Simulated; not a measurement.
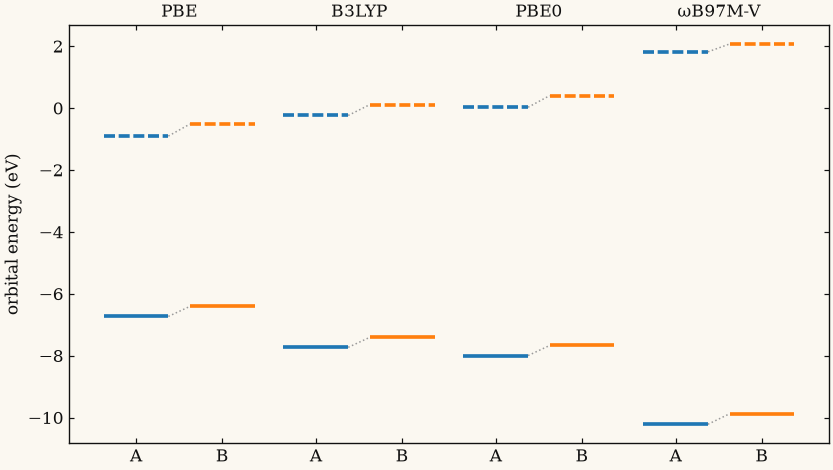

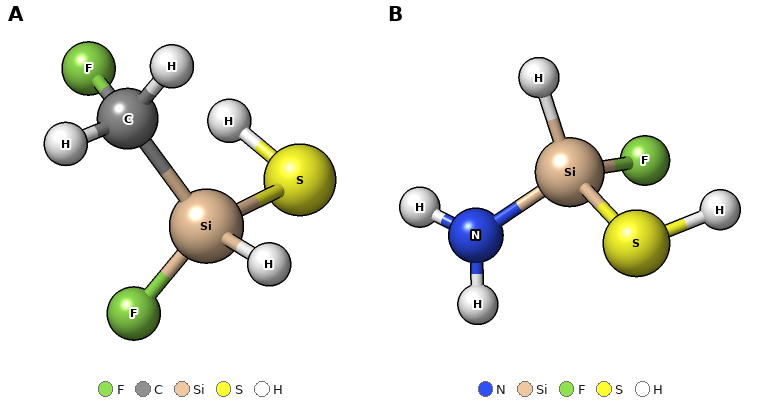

One change: A, CH₄F₂SSi (SMILES FC[Si@@H](F)S), becomes B, SiNH₄SF (SMILES N[Si@H](F)S). CH₂F (bound through C) on Si is replaced by NH₂. HOMO (solid) and LUMO (dashed) computed in def2-TZVPP at PBE0-D4/def2-TZVP geometries, both minima by their frequencies, gas phase. Empty levels above zero depend strongly on the basis.

Question: What does the change do to HOMO and LUMO?

Answer: PBE: the HOMO rises by 0.32 eV, the LUMO rises by 0.39 eV, and the separation goes from 5.83 to 5.89 eV. B3LYP: the HOMO rises by 0.32 eV, the LUMO rises by 0.35 eV, and the separation goes from 7.49 to 7.52 eV. PBE0: the HOMO rises by 0.33 eV, the LUMO rises by 0.38 eV, and the separation goes from 8.02 to 8.07 eV. ωB97M-V: the HOMO rises by 0.34 eV, the LUMO rises by 0.25 eV, and the separation goes from 12.03 to 11.95 eV.

Question: Do the functionals agree on the effect?

Answer: They agree on the direction for both levels; the HOMO shift lies between 0.32 and 0.34 eV and the LUMO shift between 0.25 and 0.39 eV, while the separations themselves differ by up to 6.2 eV between functionals.

Caveats: one conformer of each flexible molecule.
